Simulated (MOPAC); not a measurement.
# MNDO run of SiH2SeCl (SMILES Cl[SiH][SeH])

What is the adiabatic ionisation energy of SiH2SeCl at MNDO? 

The calculation is run with MOPAC 23.2.5.

7 further runs of the same task are left out: 7 set aside as unsound or not needed.

### 1 The molecule

The species is SiH2SeCl (5 atoms), meant as a doublet with charge 0. As SMILES, `Cl[SiH][SeH]`. All atoms were displaced at random from a relaxed shape. The run starts from this shape.

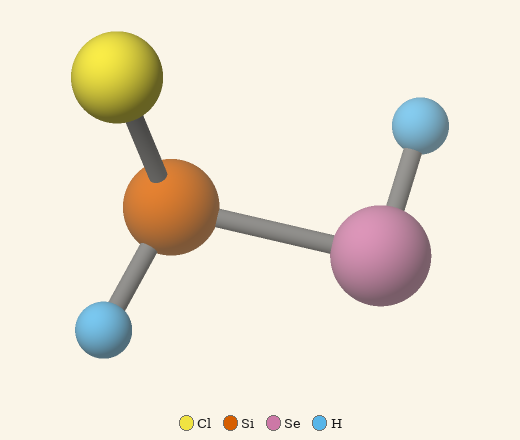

The structure, seen from a chosen angle (chlorine yellow, silicon orange, selenium pink, hydrogen blue).

### 2 A geometry optimisation at MNDO

calc.mop

```
MNDO MULLIK GNORM=0.05 EF GRADIENTS UHF DISP CYCLES=300 DOUBLET THREADS=1 AUX(PRECISION=6)
job ClH2SeSi

Cl    -2.098244    -0.290143     0.149098
Si    -0.119050    -0.763118    -0.208214
Se     1.294449     0.977703     0.109697
H      0.274245    -1.782136     0.838972
H      0.676533     1.787147    -0.930295
```

On the command line:

```console
$ mopac calc.mop
```

calc.out:

```text
MOPAC v23.2.5
MNDO CALCULATION RESULTS
[...]
 *  GNORM      - EXIT WHEN GRADIENT NORM DROPS BELOW 0.050
[...]
           Empirical Formula: H2 Cl Si Se  =     5 atoms
      MOLECULAR POINT GROUP   :   C1
[...]
 CYCLE:     1 TIME:   0.008 TIME LEFT:  2.00D  GRAD.:    92.045 HEAT: -5.106492
[...]
 CYCLE:    34 TIME:   0.000 TIME LEFT:  2.00D  GRAD.:     0.017 HEAT: -12.89751
[...]
     SCF FIELD WAS ACHIEVED
[...]
                              SUM =        -12.89751 KCAL/MOL = FINAL HEAT OF FORMATION
          TOTAL ENERGY            =       -638.22343 EV
          ELECTRONIC ENERGY       =      -1282.84369 EV
          CORE-CORE REPULSION     =        644.62026 EV
          COSMO AREA              =        123.00 SQUARE ANGSTROMS
          COSMO VOLUME            =        114.69 CUBIC ANGSTROMS
          GRADIENT NORM           =          0.01718          =       0.00768 PER ATOM
          IONIZATION POTENTIAL    =          8.790018 EV
          ALPHA SOMO LUMO (EV)    =         -8.790 -1.555
          BETA  SOMO LUMO (EV)    =         -9.708 -1.096
          NO. OF ALPHA ELECTRONS  =         10
          NO. OF BETA  ELECTRONS  =          9
          MOLECULAR WEIGHT        =        144.5143         POINT GROUP:  C1
[...]
                             CARTESIAN COORDINATES
   1   Cl       -2.102075133    -0.275682168     0.060546737
   2   Si       -0.108733712    -0.821709427    -0.043786592
   3   Se        1.338152510     0.983804191     0.014288572
   4    H        0.139675154    -1.867321895     0.781885563
   5    H        0.392545504     2.041856145    -0.371532131
           Empirical Formula: H2 Cl Si Se  =     5 atoms
      MOLECULAR POINT GROUP   :   C1
[...]
              NET ATOMIC CHARGES AND DIPOLE CONTRIBUTIONS
  ATOM NO.   TYPE          CHARGE      No. of ELECS.   s-Pop       p-Pop
    1         Cl          -0.469098        7.4691     1.98723     5.48187
    2         Si           1.181189        2.8188     1.21174     1.60707
    3         Se          -0.506644        6.5066     1.92960     4.57705
    4          H          -0.307815        1.3078     1.30781
    5          H           0.102368        0.8976     0.89763
 DIPOLE           X         Y         Z       TOTAL
 POINT-CHG.     0.850    -2.670    -1.758     3.308
 HYBRID        -1.009     0.195     1.344     1.692
 SUM           -0.160    -2.475    -0.414     2.515
[...]
                    (S**2)  =    0.752350
[...]
 * JOB ENDED NORMALLY *
[...]
```

Wall time 0.08 s (1 thread of Arm Neoverse N1, shared host).

Step by step:

```tsv
step	energy from the first frame kept (eV)	largest force (eV/Å)
0	0.0000	3.0811
2	-0.2781	0.5023
4	-0.3180	0.1378
6	-0.3213	0.1290
8	-0.3244	0.0996
10	-0.3267	0.0440
12	-0.3278	0.0930
14	-0.3294	0.0512
16	-0.3313	0.1382
18	-0.3337	0.1419
20	-0.3364	0.1376
22	-0.3370	0.0442
24	-0.3377	0.0192
26	-0.3378	0.0112
28	-0.3378	0.0044
30	-0.3378	0.0115
32	-0.3379	0.0019
33	-0.3379	0.0004
```

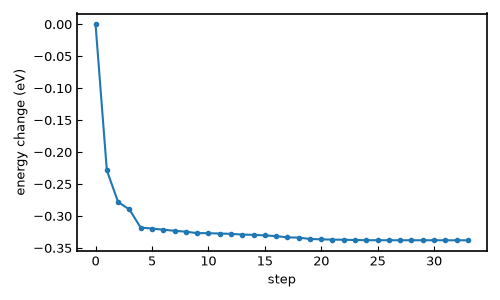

Energy along the run.

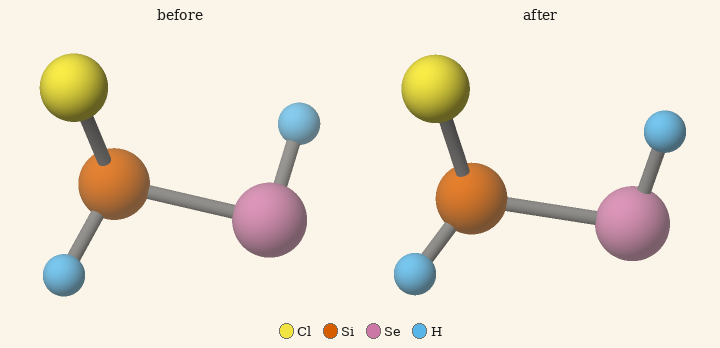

Before and after, at one scale.

After the run. Bond lengths: Cl1–Si2 2.069 Å, Si2–Se3 2.314 Å, Si2–H4 1.355 Å, Se3–H5 1.471 Å. Angles: Cl1–Si2–Se3 113.3°, Cl1–Si2–H4 110.5°, Se3–Si2–H4 118.2°, Si2–Se3–H5 98.8°.

### 3 The singlet cation: a structure relaxation at MNDO

run.mop

```
CHARGE=1 CYCLES=300 GNORM=0.05 DISP MNDO AUX(PRECISION=9) THREADS=1
optimise of ClH2SeSi

Cl -2.102075 1 -0.275682 1 0.060547 1
Si -0.108734 1 -0.821709 1 -0.043787 1
Se 1.338153 1 0.983804 1 0.014289 1
H 0.139675 1 -1.867322 1 0.781886 1
H 0.392546 1 2.041856 1 -0.371532 1
```

On the command line:

```console
$ mopac run.mop
```

run.out:

```text
MOPAC v23.2.5
MNDO CALCULATION RESULTS
[...]
 *  GNORM      - EXIT WHEN GRADIENT NORM DROPS BELOW 0.050
[...]
           Empirical Formula: H2 Cl Si Se  =     5 atoms
      MOLECULAR POINT GROUP   :   C1
[...]
 CYCLE:     1 TIME:   0.000 TIME LEFT:  2.00D  GRAD.:    53.009 HEAT:  182.8857
[...]
 CYCLE:    18 TIME:   0.000 TIME LEFT:  2.00D  GRAD.:     0.033 HEAT:  174.1668
[...]
     SCF FIELD WAS ACHIEVED
[...]
                              SUM =        174.16681 KCAL/MOL = FINAL HEAT OF FORMATION
          TOTAL ENERGY            =       -630.11155 EV
          ELECTRONIC ENERGY       =      -1278.86024 EV
          CORE-CORE REPULSION     =        648.74869 EV
          COSMO AREA              =        121.87 SQUARE ANGSTROMS
          COSMO VOLUME            =        113.29 CUBIC ANGSTROMS
          GRADIENT NORM           =          0.03313          =       0.01482 PER ATOM
          IONIZATION POTENTIAL    =         14.820087 EV
          HOMO LUMO ENERGIES (EV) =        -14.820 -7.622
          NO. OF FILLED LEVELS    =          9
          MOLECULAR WEIGHT        =        144.5143         POINT GROUP:  Cs
[...]
                             CARTESIAN COORDINATES
   1   Cl       -2.099278698    -0.300510577    -0.001388525
   2   Si       -0.128201133    -0.743462179     0.164660295
   3   Se        1.345709292     0.970549893    -0.036318940
   4    H        0.163847274    -2.035138882     0.383674090
   5    H        0.387670551     2.061193896    -0.258399968
           Empirical Formula: H2 Cl Si Se  =     5 atoms
      MOLECULAR POINT GROUP   :   Cs
[...]
              NET ATOMIC CHARGES AND DIPOLE CONTRIBUTIONS
  ATOM NO.   TYPE          CHARGE      No. of ELECS.   s-Pop       p-Pop
    1         Cl          -0.319077        7.3191     1.98838     5.33070
    2         Si           1.476979        2.5230     1.14295     1.38007
    3         Se           0.021057        5.9789     1.92429     4.05465
    4          H          -0.239639        1.2396     1.23964
    5          H           0.060680        0.9393     0.93932
 DIPOLE           X         Y         Z       TOTAL
 POINT-CHG.     1.412    -3.272     0.589     3.612
 HYBRID        -1.265    -0.552     0.026     1.380
 SUM            0.147    -3.824     0.614     3.876
[...]
 * JOB ENDED NORMALLY *
[...]
```

Wall time 0.06 s (1 thread of Arm Neoverse N1, shared host).

Steps, from the record of the run:

```tsv
step	energy from the first frame kept (eV)	largest force (eV/Å)
0	0.0000	1.8946
1	-0.1875	1.1245
2	-0.2571	1.9527
3	-0.3566	0.5950
4	-0.3757	0.1480
5	-0.3770	0.0455
6	-0.3772	0.0556
7	-0.3777	0.0704
8	-0.3779	0.0426
9	-0.3780	0.0129
10	-0.3780	0.0081
11	-0.3780	0.0096
12	-0.3780	0.0107
13	-0.3780	0.0104
14	-0.3781	0.0142
15	-0.3781	0.0103
16	-0.3781	0.0036
17	-0.3781	0.0008
```

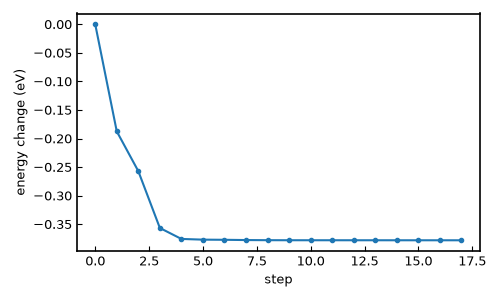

Energy along the run.

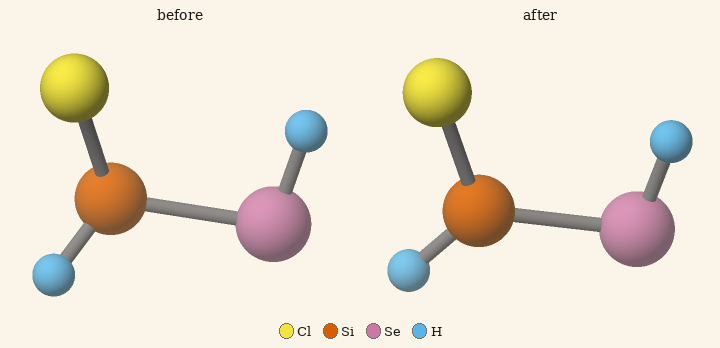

Before and after, at one scale.

After the run. Bond lengths: Cl1–Si2 2.027 Å, Si2–Se3 2.270 Å, Si2–H4 1.342 Å, Se3–H5 1.469 Å. Angles: Cl1–Si2–Se3 117.3°, Cl1–Si2–H4 115.8°, Se3–Si2–H4 126.9°, Si2–Se3–H5 98.7°.

### 4 Outcome

At MNDO:

| quantity | value |
| --- | --- |
| run 1, MNDO: total energy at the end | -23.45428 Eh |
| run 1, MNDO: dipole moment | 2.52 D |
| run 1, MNDO: HOMO energy (over α and β) | -8.79 eV |
| run 1, MNDO: LUMO energy (over α and β) | -1.55 eV |
| run 1, MNDO: heat of formation | -12.9 kcal/mol |
| run 1, MNDO: ⟨S²⟩ | 0.752 |
| singlet cation: total energy at the end | -23.15617 Eh |
| singlet cation: HOMO energy | -14.82 eV |
| singlet cation: LUMO energy | -7.62 eV |
| singlet cation: HOMO–LUMO gap | 7.20 eV |
| singlet cation: heat of formation | 174.2 kcal/mol |
| adiabatic ionisation energy (to the singlet cation, no zero-point term) | 8.112 eV |

The adiabatic ionisation energy (to the singlet cation, no zero-point term) is 8.11 eV (783 kJ/mol). The optimisation (run 1, MNDO) took 33 steps and changed the energy by -0.338 eV. The optimisation (singlet cation) took 17 steps and changed the energy by -0.378 eV.
